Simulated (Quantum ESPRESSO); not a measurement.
# Energy and gap at +3 % biaxial strain: 2H-MoOS, 1 layer

Method. Quantum ESPRESSO 7.5 driven by ASE, PBE, GBRV ultrasoft, ESM (bc1); atomic heights clamped; cell area 7.795 Å² at zero strain.

| strain (%) | energy (meV a cell) | gap on the mesh (eV) |
| --- | --- | --- |
| −3 | 123.38 | 1.533 |
| −1.5 | 29.08 | 1.300 |
| 0 | 0.00 | 1.087 |
| +1.5 | 28.58 | 0.893 |

One more run was made and is withheld. What are energy and gap at +3 %, and how stiff is the sheet?

**Fit.** About zero, E'' = (29.08 + 28.58 − 2 × 0.00)/1.5² = 25.63 meV per %² and E' = (28.58 − 29.08)/3 = −0.17 meV per %. With E = A K ε², where K = (C11 + C22)/2 + C12 (C11 + C12 for a hexagonal sheet), K = 25.63 × 10/(2 × 7.795) × 16.02 = 263 N/m. The parabola gives E(+3 %) = 0.00 + 3 × (−0.17) + 4.5 × 25.63 = 114.8 meV. Continuing the last slope, the gap is 2 × 0.893 − 1.087 = 0.699 eV.

**Check.** E = 107.9 meV and the gap 0.719 eV. The parabola misses by +6.9 meV, too high, since bonds soften under tension. The gap's line misses by −0.020 eV.

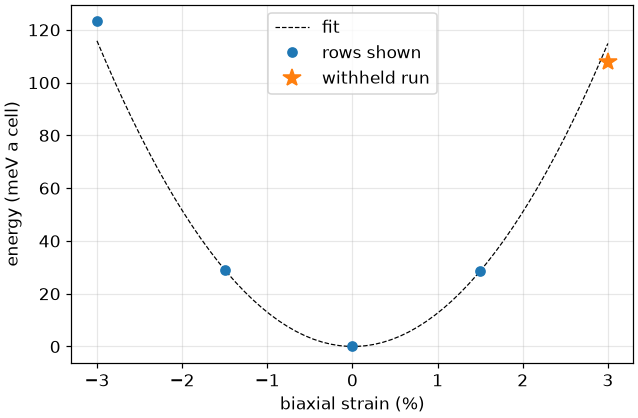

The rows shown, the fit and the withheld run.

**Limits.** Clamped heights stiffen sheets with several planes. Semilocal gap, no spin-orbit coupling.

Cost of the run (Quantum ESPRESSO, whole script of 5 runs, PBE, MoSO, k-mesh 18×18×1, cutoff 40 Ry): 5.1 min of wall time on 2 MPI ranks of Arm Neoverse V2, shared host.
